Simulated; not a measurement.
## BNH5Cl: molecular dynamics (part 1 of 4)

The run: molecular dynamics of BNH5Cl. Method and program: RHF/def2-mTZVP.

It belongs to a series of runs on one base structure; here: dynamics from the highest image of the converged band. Figures and captions count atoms from 1; the log counts them from 0 in places.

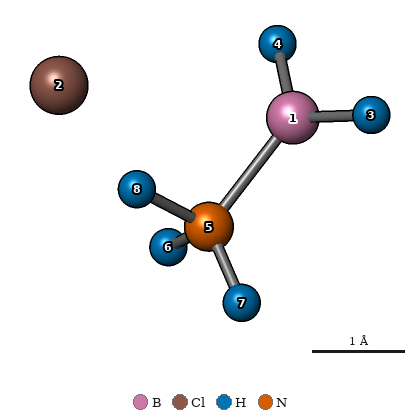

Fig. 1: The structure as given in the input (ball-and-stick view, seen at a tilt; atoms are numbered from 1 in the order of the input). Bond lengths as drawn: B–H 1.17 Å, B–N 1.50 Å and H–N 1.00 to 1.11 Å.

## Input file
```yaml
crystal:
  periodic: [false, false, false]
  atoms:
    - { symbol: B, position_ang: [0.042495, -0.462406, -0.271302] }
    - { symbol: Cl, position_ang: [-0.285064, 0.221418, 2.750366] }
    - { symbol: H, position_ang: [1.040538, 0.092006, -0.540796] }
    - { symbol: H, position_ang: [-1.016827, -0.194699, -0.698878] }
    - { symbol: "N", position_ang: [0.134791, -1.646847, 0.645596] }
    - { symbol: H, position_ang: [-0.595767, -2.329561, 0.5604] }
    - { symbol: H, position_ang: [1.031011, -2.095339, 0.698728] }
    - { symbol: H, position_ang: [-0.019277, -1.113371, 1.610386] }
basis:
  gaussian: { orbitals: def2-mTZVP }
hamiltonian:
  xc: hf
md:
  timestep: 0.5
  n_steps: 200
  ensemble: nve
  temperature: 100.0
  initial_velocities: maxwell_boltzmann
  seed: 11405
```

Machine: 1 thread of Arm Neoverse V2, 24 GiB of memory available, shared host.

Launch command:
```bash
dft run input.yaml --threads 1 --pin off --max-ram 2048MiB --backend cpu --events-out ev --progress --plain --runs-dir out
```

## Output
```
Engine: dft, aarch64-unknown-linux-gnu
Functional definition: HF
  exchange = exact_x
  correlation = 0
748 factors; integrals over basis functions are off by at most 4.9e-4 eV
mean field evaluation 1: about -14734.7564 eV, gradient 2.8e1 eV
mean field evaluation 2: about -14734.8755 eV, gradient 2.8e1 eV
mean field evaluation 4: about -14736.9888 eV, gradient 2.4e0 eV
mean field evaluation 8: about -14737.0179 eV, gradient 1.8e-1 eV
mean field -14737.01806802 eV, -541.5754248900 hartree, gradient 9.9e-6 eV, S^2 0.000000; 0 other end points of the search recorded, 0 dependent functions left out
the calculation of the forces begins
reference -14737.01806802 eV, -541.5754248900 hartree; 17, 17 occupied and 58, 58 virtual orbitals, 748 factors
md step     0: t =     0.00 fs  T =   100.0 K  F+E_penalty+E_count = -14737.01806802 eV  E_kin = 0.077556 eV  conserved = -14736.94051202 eV  (38 SCF iters)
these checks for a lower state are left out or cut short: starts, cluster_reference, orbital_swaps, neighbouring_geometries, increment
748 factors; integrals over basis functions are off by at most 4.9e-4 eV
mean field evaluation 16: about -14736.8395 eV, gradient 2.3e-3 eV
mean field -14737.01592531 eV, -541.5753461470 hartree, gradient 9.4e-6 eV, S^2 0.000000; 0 other end points of the search recorded, 0 dependent functions left out
the calculation of the forces begins
reference -14737.01592531 eV, -541.5753461470 hartree; 17, 17 occupied and 58, 58 virtual orbitals, 748 factors
md step     1: t =     0.50 fs  T =    97.3 K  F+E_penalty+E_count = -14737.01592531 eV  E_kin = 0.075456 eV  conserved = -14736.94046975 eV  (37 SCF iters)
[... from here on the SCF iterations and repeated set-up lines of each step are left out, up to the last step ...]
md step     2: t =     1.00 fs  T =    90.3 K  F+E_penalty+E_count = -14737.01037527 eV  E_kin = 0.069999 eV  conserved = -14736.94037637 eV  (37 SCF iters)
md step     3: t =     1.50 fs  T =    80.7 K  F+E_penalty+E_count = -14737.00285876 eV  E_kin = 0.062593 eV  conserved = -14736.94026580 eV  (26 SCF iters)
md step     4: t =     2.00 fs  T =    70.8 K  F+E_penalty+E_count = -14736.99509935 eV  E_kin = 0.054926 eV  conserved = -14736.94017339 eV  (26 SCF iters)
md step     5: t =     2.50 fs  T =    62.4 K  F+E_penalty+E_count = -14736.98854877 eV  E_kin = 0.048425 eV  conserved = -14736.94012369 eV  (28 SCF iters)
md step     6: t =     3.00 fs  T =    56.6 K  F+E_penalty+E_count = -14736.98399519 eV  E_kin = 0.043871 eV  conserved = -14736.94012422 eV  (26 SCF iters)
md step     7: t =     3.50 fs  T =    53.2 K  F+E_penalty+E_count = -14736.98144084 eV  E_kin = 0.041276 eV  conserved = -14736.94016505 eV  (26 SCF iters)
md step     8: t =     4.00 fs  T =    51.6 K  F+E_penalty+E_count = -14736.98025552 eV  E_kin = 0.040031 eV  conserved = -14736.94022416 eV  (27 SCF iters)
md step     9: t =     4.50 fs  T =    50.6 K  F+E_penalty+E_count = -14736.97952204 eV  E_kin = 0.039246 eV  conserved = -14736.94027634 eV  (27 SCF iters)
md step    10: t =     5.00 fs  T =    49.2 K  F+E_penalty+E_count = -14736.97843229 eV  E_kin = 0.038129 eV  conserved = -14736.94030281 eV  (25 SCF iters)
md step    11: t =     5.50 fs  T =    46.8 K  F+E_penalty+E_count = -14736.97658140 eV  E_kin = 0.036283 eV  conserved = -14736.94029807 eV  (25 SCF iters)
md step    12: t =     6.00 fs  T =    43.6 K  F+E_penalty+E_count = -14736.97405446 eV  E_kin = 0.033784 eV  conserved = -14736.94027045 eV  (26 SCF iters)
md step    13: t =     6.50 fs  T =    40.1 K  F+E_penalty+E_count = -14736.97129830 eV  E_kin = 0.031063 eV  conserved = -14736.94023563 eV  (26 SCF iters)
md step    14: t =     7.00 fs  T =    37.0 K  F+E_penalty+E_count = -14736.96887826 eV  E_kin = 0.028671 eV  conserved = -14736.94020700 eV  (26 SCF iters)
md step    15: t =     7.50 fs  T =    34.9 K  F+E_penalty+E_count = -14736.96726719 eV  E_kin = 0.027078 eV  conserved = -14736.94018948 eV  (27 SCF iters)
md step    16: t =     8.00 fs  T =    34.3 K  F+E_penalty+E_count = -14736.96676119 eV  E_kin = 0.026580 eV  conserved = -14736.94018091 eV  (26 SCF iters)
md step    17: t =     8.50 fs  T =    35.2 K  F+E_penalty+E_count = -14736.96750536 eV  E_kin = 0.027327 eV  conserved = -14736.94017820 eV  (27 SCF iters)
md step    18: t =     9.00 fs  T =    37.9 K  F+E_penalty+E_count = -14736.96953996 eV  E_kin = 0.029358 eV  conserved = -14736.94018190 eV  (28 SCF iters)
md step    19: t =     9.50 fs  T =    42.0 K  F+E_penalty+E_count = -14736.97279691 eV  E_kin = 0.032601 eV  conserved = -14736.94019550 eV  (27 SCF iters)
md step    20: t =    10.00 fs  T =    47.5 K  F+E_penalty+E_count = -14736.97705117 eV  E_kin = 0.036830 eV  conserved = -14736.94022153 eV  (26 SCF iters)
md step    21: t =    10.50 fs  T =    53.7 K  F+E_penalty+E_count = -14736.98188291 eV  E_kin = 0.041625 eV  conserved = -14736.94025833 eV  (26 SCF iters)
md step    22: t =    11.00 fs  T =    59.8 K  F+E_penalty+E_count = -14736.98670105 eV  E_kin = 0.046401 eV  conserved = -14736.94029956 eV  (27 SCF iters)
md step    23: t =    11.50 fs  T =    65.1 K  F+E_penalty+E_count = -14736.99084004 eV  E_kin = 0.050504 eV  conserved = -14736.94033589 eV  (26 SCF iters)
md step    24: t =    12.00 fs  T =    68.8 K  F+E_penalty+E_count = -14736.99370809 eV  E_kin = 0.053351 eV  conserved = -14736.94035721 eV  (26 SCF iters)
md step    25: t =    12.50 fs  T =    70.4 K  F+E_penalty+E_count = -14736.99495114 eV  E_kin = 0.054596 eV  conserved = -14736.94035508 eV  (37 SCF iters)
md step    26: t =    13.00 fs  T =    70.0 K  F+E_penalty+E_count = -14736.99459202 eV  E_kin = 0.054267 eV  conserved = -14736.94032518 eV  (26 SCF iters)
md step    27: t =    13.50 fs  T =    68.1 K  F+E_penalty+E_count = -14736.99309939 eV  E_kin = 0.052829 eV  conserved = -14736.94027059 eV  (39 SCF iters)
md step    28: t =    14.00 fs  T =    65.9 K  F+E_penalty+E_count = -14736.99133485 eV  E_kin = 0.051131 eV  conserved = -14736.94020414 eV  (27 SCF iters)
md step    29: t =    14.50 fs  T =    64.7 K  F+E_penalty+E_count = -14736.99034228 eV  E_kin = 0.050194 eV  conserved = -14736.94014797 eV  (28 SCF iters)
md step    30: t =    15.00 fs  T =    65.6 K  F+E_penalty+E_count = -14736.99099718 eV  E_kin = 0.050871 eV  conserved = -14736.94012656 eV  (27 SCF iters)
md step    31: t =    15.50 fs  T =    68.9 K  F+E_penalty+E_count = -14736.99362481 eV  E_kin = 0.053469 eV  conserved = -14736.94015551 eV  (27 SCF iters)
md step    32: t =    16.00 fs  T =    74.2 K  F+E_penalty+E_count = -14736.99776337 eV  E_kin = 0.057532 eV  conserved = -14736.94023113 eV  (26 SCF iters)
md step    33: t =    16.50 fs  T =    79.8 K  F+E_penalty+E_count = -14737.00222831 eV  E_kin = 0.061900 eV  conserved = -14736.94032855 eV  (26 SCF iters)
md step    34: t =    17.00 fs  T =    83.9 K  F+E_penalty+E_count = -14737.00550225 eV  E_kin = 0.065091 eV  conserved = -14736.94041120 eV  (26 SCF iters)
md step    35: t =    17.50 fs  T =    84.9 K  F+E_penalty+E_count = -14737.00630379 eV  E_kin = 0.065857 eV  conserved = -14736.94044664 eV  (26 SCF iters)
md step    36: t =    18.00 fs  T =    82.1 K  F+E_penalty+E_count = -14737.00409065 eV  E_kin = 0.063670 eV  conserved = -14736.94042055 eV  (26 SCF iters)
md step    37: t =    18.50 fs  T =    76.0 K  F+E_penalty+E_count = -14736.99928195 eV  E_kin = 0.058940 eV  conserved = -14736.94034205 eV  (26 SCF iters)
md step    38: t =    19.00 fs  T =    68.2 K  F+E_penalty+E_count = -14736.99311353 eV  E_kin = 0.052874 eV  conserved = -14736.94023976 eV  (26 SCF iters)
md step    39: t =    19.50 fs  T =    60.7 K  F+E_penalty+E_count = -14736.98718960 eV  E_kin = 0.047039 eV  conserved = -14736.94015055 eV  (26 SCF iters)
md step    40: t =    20.00 fs  T =    55.2 K  F+E_penalty+E_count = -14736.98290612 eV  E_kin = 0.042801 eV  conserved = -14736.94010561 eV  (26 SCF iters)
md step    41: t =    20.50 fs  T =    52.7 K  F+E_penalty+E_count = -14736.98096549 eV  E_kin = 0.040847 eV  conserved = -14736.94011865 eV  (26 SCF iters)
md step    42: t =    21.00 fs  T =    52.8 K  F+E_penalty+E_count = -14736.98116793 eV  E_kin = 0.040988 eV  conserved = -14736.94018007 eV  (25 SCF iters)
md step    43: t =    21.50 fs  T =    54.5 K  F+E_penalty+E_count = -14736.98256275 eV  E_kin = 0.042302 eV  conserved = -14736.94026105 eV  (26 SCF iters)
md step    44: t =    22.00 fs  T =    56.2 K  F+E_penalty+E_count = -14736.98389579 eV  E_kin = 0.043570 eV  conserved = -14736.94032590 eV  (26 SCF iters)
md step    45: t =    22.50 fs  T =    56.5 K  F+E_penalty+E_count = -14736.98416017 eV  E_kin = 0.043812 eV  conserved = -14736.94034798 eV  (26 SCF iters)
md step    46: t =    23.00 fs  T =    55.0 K  F+E_penalty+E_count = -14736.98300541 eV  E_kin = 0.042684 eV  conserved = -14736.94032173 eV  (27 SCF iters)
md step    47: t =    23.50 fs  T =    52.3 K  F+E_penalty+E_count = -14736.98082243 eV  E_kin = 0.040558 eV  conserved = -14736.94026436 eV  (26 SCF iters)
md step    48: t =    24.00 fs  T =    49.4 K  F+E_penalty+E_count = -14736.97848144 eV  E_kin = 0.038276 eV  conserved = -14736.94020559 eV  (27 SCF iters)
md step    49: t =    24.50 fs  T =    47.3 K  F+E_penalty+E_count = -14736.97687969 eV  E_kin = 0.036709 eV  conserved = -14736.94017096 eV  (27 SCF iters)
md step    50: t =    25.00 fs  T =    46.9 K  F+E_penalty+E_count = -14736.97655157 eV  E_kin = 0.036383 eV  conserved = -14736.94016887 eV  (27 SCF iters)
md step    51: t =    25.50 fs  T =    48.2 K  F+E_penalty+E_count = -14736.97753642 eV  E_kin = 0.037347 eV  conserved = -14736.94018932 eV  (28 SCF iters)
md step    52: t =    26.00 fs  T =    50.7 K  F+E_penalty+E_count = -14736.97952481 eV  E_kin = 0.039311 eV  conserved = -14736.94021392 eV  (26 SCF iters)
md step    53: t =    26.50 fs  T =    54.0 K  F+E_penalty+E_count = -14736.98213503 eV  E_kin = 0.041906 eV  conserved = -14736.94022911 eV  (27 SCF iters)
md step    54: t =    27.00 fs  T =    57.9 K  F+E_penalty+E_count = -14736.98512155 eV  E_kin = 0.044888 eV  conserved = -14736.94023353 eV  (27 SCF iters)
md step    55: t =    27.50 fs  T =    62.1 K  F+E_penalty+E_count = -14736.98840066 eV  E_kin = 0.048164 eV  conserved = -14736.94023624 eV  (27 SCF iters)
md step    56: t =    28.00 fs  T =    66.6 K  F+E_penalty+E_count = -14736.99191763 eV  E_kin = 0.051669 eV  conserved = -14736.94024847 eV  (28 SCF iters)
md step    57: t =    28.50 fs  T =    71.2 K  F+E_penalty+E_count = -14736.99547841 eV  E_kin = 0.055203 eV  conserved = -14736.94027493 eV  (39 SCF iters)
md step    58: t =    29.00 fs  T =    75.3 K  F+E_penalty+E_count = -14736.99867877 eV  E_kin = 0.058369 eV  conserved = -14736.94030958 eV  (26 SCF iters)
md step    59: t =    29.50 fs  T =    78.2 K  F+E_penalty+E_count = -14737.00099662 eV  E_kin = 0.060659 eV  conserved = -14736.94033773 eV  (26 SCF iters)
md step    60: t =    30.00 fs  T =    79.5 K  F+E_penalty+E_count = -14737.00201699 eV  E_kin = 0.061674 eV  conserved = -14736.94034300 eV  (26 SCF iters)
md step    61: t =    30.50 fs  T =    79.1 K  F+E_penalty+E_count = -14737.00168313 eV  E_kin = 0.061367 eV  conserved = -14736.94031570 eV  (26 SCF iters)
md step    62: t =    31.00 fs  T =    77.6 K  F+E_penalty+E_count = -14737.00044318 eV  E_kin = 0.060184 eV  conserved = -14736.94025920 eV  (27 SCF iters)
md step    63: t =    31.50 fs  T =    76.1 K  F+E_penalty+E_count = -14736.99919429 eV  E_kin = 0.059003 eV  conserved = -14736.94019119 eV  (27 SCF iters)
md step    64: t =    32.00 fs  T =    75.9 K  F+E_penalty+E_count = -14736.99900450 eV  E_kin = 0.058866 eV  conserved = -14736.94013861 eV  (27 SCF iters)
md step    65: t =    32.50 fs  T =    78.1 K  F+E_penalty+E_count = -14737.00069443 eV  E_kin = 0.060568 eV  conserved = -14736.94012649 eV  (27 SCF iters)
md step    66: t =    33.00 fs  T =    82.9 K  F+E_penalty+E_count = -14737.00444981 eV  E_kin = 0.064284 eV  conserved = -14736.94016558 eV  (27 SCF iters)
md step    67: t =    33.50 fs  T =    89.5 K  F+E_penalty+E_count = -14737.00965834 eV  E_kin = 0.069414 eV  conserved = -14736.94024448 eV  (26 SCF iters)
md step    68: t =    34.00 fs  T =    96.4 K  F+E_penalty+E_count = -14737.01508779 eV  E_kin = 0.074755 eV  conserved = -14736.94033268 eV  (27 SCF iters)
md step    69: t =    34.50 fs  T =   101.8 K  F+E_penalty+E_count = -14737.01935728 eV  E_kin = 0.078963 eV  conserved = -14736.94039430 eV  (37 SCF iters)
md step    70: t =    35.00 fs  T =   104.6 K  F+E_penalty+E_count = -14737.02149304 eV  E_kin = 0.081088 eV  conserved = -14736.94040501 eV  (37 SCF iters)
md step    71: t =    35.50 fs  T =   104.4 K  F+E_penalty+E_count = -14737.02130841 eV  E_kin = 0.080945 eV  conserved = -14736.94036296 eV  (37 SCF iters)
md step    72: t =    36.00 fs  T =   102.1 K  F+E_penalty+E_count = -14737.01943999 eV  E_kin = 0.079152 eV  conserved = -14736.94028786 eV  (36 SCF iters)
md step    73: t =    36.50 fs  T =    99.1 K  F+E_penalty+E_count = -14737.01704799 eV  E_kin = 0.076837 eV  conserved = -14736.94021053 eV  (26 SCF iters)
md step    74: t =    37.00 fs  T =    96.9 K  F+E_penalty+E_count = -14737.01533850 eV  E_kin = 0.075179 eV  conserved = -14736.94015918 eV  (27 SCF iters)
md step    75: t =    37.50 fs  T =    96.7 K  F+E_penalty+E_count = -14737.01511922 eV  E_kin = 0.074970 eV  conserved = -14736.94014919 eV  (26 SCF iters)
md step    76: t =    38.00 fs  T =    98.5 K  F+E_penalty+E_count = -14737.01655198 eV  E_kin = 0.076373 eV  conserved = -14736.94017948 eV  (27 SCF iters)
md step    77: t =    38.50 fs  T =   101.8 K  F+E_penalty+E_count = -14737.01916329 eV  E_kin = 0.078928 eV  conserved = -14736.94023528 eV  (26 SCF iters)
md step    78: t =    39.00 fs  T =   105.4 K  F+E_penalty+E_count = -14737.02207482 eV  E_kin = 0.081780 eV  conserved = -14736.94029448 eV  (27 SCF iters)
md step    79: t =    39.50 fs  T =   108.3 K  F+E_penalty+E_count = -14737.02435338 eV  E_kin = 0.084018 eV  conserved = -14736.94033517 eV  (26 SCF iters)
md step    80: t =    40.00 fs  T =   109.6 K  F+E_penalty+E_count = -14737.02535833 eV  E_kin = 0.085016 eV  conserved = -14736.94034280 eV  (26 SCF iters)
md step    81: t =    40.50 fs  T =   109.2 K  F+E_penalty+E_count = -14737.02497113 eV  E_kin = 0.084656 eV  conserved = -14736.94031528 eV  (26 SCF iters)
md step    82: t =    41.00 fs  T =   107.5 K  F+E_penalty+E_count = -14737.02362714 eV  E_kin = 0.083363 eV  conserved = -14736.94026394 eV  (26 SCF iters)
md step    83: t =    41.50 fs  T =   105.6 K  F+E_penalty+E_count = -14737.02213660 eV  E_kin = 0.081928 eV  conserved = -14736.94020885 eV  (26 SCF iters)
md step    84: t =    42.00 fs  T =   104.7 K  F+E_penalty+E_count = -14737.02137106 eV  E_kin = 0.081202 eV  conserved = -14736.94016954 eV  (26 SCF iters)
md step    85: t =    42.50 fs  T =   105.5 K  F+E_penalty+E_count = -14737.02195860 eV  E_kin = 0.081802 eV  conserved = -14736.94015611 eV  (39 SCF iters)
md step    86: t =    43.00 fs  T =   108.3 K  F+E_penalty+E_count = -14737.02412336 eV  E_kin = 0.083957 eV  conserved = -14736.94016648 eV  (25 SCF iters)
md step    87: t =    43.50 fs  T =   112.9 K  F+E_penalty+E_count = -14737.02771531 eV  E_kin = 0.087525 eV  conserved = -14736.94019011 eV  (26 SCF iters)
md step    88: t =    44.00 fs  T =   118.8 K  F+E_penalty+E_count = -14737.03237021 eV  E_kin = 0.092155 eV  conserved = -14736.94021563 eV  (26 SCF iters)
md step    89: t =    44.50 fs  T =   125.7 K  F+E_penalty+E_count = -14737.03768654 eV  E_kin = 0.097450 eV  conserved = -14736.94023631 eV  (26 SCF iters)
md step    90: t =    45.00 fs  T =   132.9 K  F+E_penalty+E_count = -14737.04333358 eV  E_kin = 0.103083 eV  conserved = -14736.94025098 eV  (26 SCF iters)
md step    91: t =    45.50 fs  T =   140.3 K  F+E_penalty+E_count = -14737.04907167 eV  E_kin = 0.108810 eV  conserved = -14736.94026186 eV  (26 SCF iters)
md step    92: t =    46.00 fs  T =   147.6 K  F+E_penalty+E_count = -14737.05471837 eV  E_kin = 0.114447 eV  conserved = -14736.94027141 eV  (26 SCF iters)
md step    93: t =    46.50 fs  T =   154.5 K  F+E_penalty+E_count = -14737.06011010 eV  E_kin = 0.119830 eV  conserved = -14736.94028024 eV  (26 SCF iters)
md step    94: t =    47.00 fs  T =   160.9 K  F+E_penalty+E_count = -14737.06509331 eV  E_kin = 0.124807 eV  conserved = -14736.94028663 eV  (26 SCF iters)
md step    95: t =    47.50 fs  T =   166.7 K  F+E_penalty+E_count = -14737.06955463 eV  E_kin = 0.129267 eV  conserved = -14736.94028714 eV  (26 SCF iters)
md step    96: t =    48.00 fs  T =   171.7 K  F+E_penalty+E_count = -14737.07347916 eV  E_kin = 0.133201 eV  conserved = -14736.94027793 eV  (36 SCF iters)
md step    97: t =    48.50 fs  T =   176.3 K  F+E_penalty+E_count = -14737.07701163 eV  E_kin = 0.136754 eV  conserved = -14736.94025722 eV  (36 SCF iters)
md step    98: t =    49.00 fs  T =   180.8 K  F+E_penalty+E_count = -14737.08048125 eV  E_kin = 0.140253 eV  conserved = -14736.94022811 eV  (27 SCF iters)
md step    99: t =    49.50 fs  T =   185.9 K  F+E_penalty+E_count = -14737.08434616 eV  E_kin = 0.144146 eV  conserved = -14736.94020026 eV  (28 SCF iters)
md step   100: t =    50.00 fs  T =   191.9 K  F+E_penalty+E_count = -14737.08903639 eV  E_kin = 0.148849 eV  conserved = -14736.94018786 eV  (27 SCF iters)
md step   101: t =    50.50 fs  T =   199.3 K  F+E_penalty+E_count = -14737.09473469 eV  E_kin = 0.154532 eV  conserved = -14736.94020228 eV  (26 SCF iters)
md step   102: t =    51.00 fs  T =   207.5 K  F+E_penalty+E_count = -14737.10120588 eV  E_kin = 0.160962 eV  conserved = -14736.94024368 eV  (26 SCF iters)
md step   103: t =    51.50 fs  T =   216.0 K  F+E_penalty+E_count = -14737.10780249 eV  E_kin = 0.167505 eV  conserved = -14736.94029717 eV  (26 SCF iters)
md step   104: t =    52.00 fs  T =   223.5 K  F+E_penalty+E_count = -14737.11369930 eV  E_kin = 0.173361 eV  conserved = -14736.94033817 eV  (25 SCF iters)
md step   105: t =    52.50 fs  T =   229.4 K  F+E_penalty+E_count = -14737.11827234 eV  E_kin = 0.177928 eV  conserved = -14736.94034482 eV  (26 SCF iters)
md step   106: t =    53.00 fs  T =   233.5 K  F+E_penalty+E_count = -14737.12143239 eV  E_kin = 0.181122 eV  conserved = -14736.94031017 eV  (26 SCF iters)
md step   107: t =    53.50 fs  T =   236.6 K  F+E_penalty+E_count = -14737.12372882 eV  E_kin = 0.183482 eV  conserved = -14736.94024664 eV  (26 SCF iters)
```

The run behind this (8 atoms in its input) took 2.5 min (wall time) on one thread of Arm Neoverse V2. The machine was shared, and the program was a development build.
